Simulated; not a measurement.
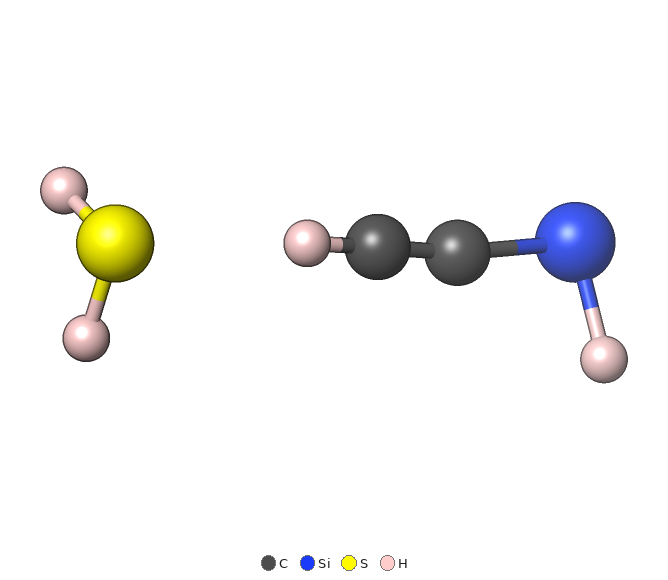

The computed structure is the end point of a PBE0-D4/def2-TZVP optimisation. No frequency run is at hand to confirm it as a minimum. Method: RKS PBE0-D4/def2-TZVPP.

> Give the HOMO energy (Kohn–Sham orbital) at this level.

−6.58 eV.

> Give the LUMO energy (Kohn–Sham orbital) at this level.

−2.96 eV.

> Estimate the dispersion correction.

−10.7 kJ/mol.

The PBE0-D4/def2-TZVPP run behind this (8 atoms in its input) needed 2.3 s of wall time on 2 threads of Arm Neoverse V2. The host was shared with other jobs. The program was a development build.
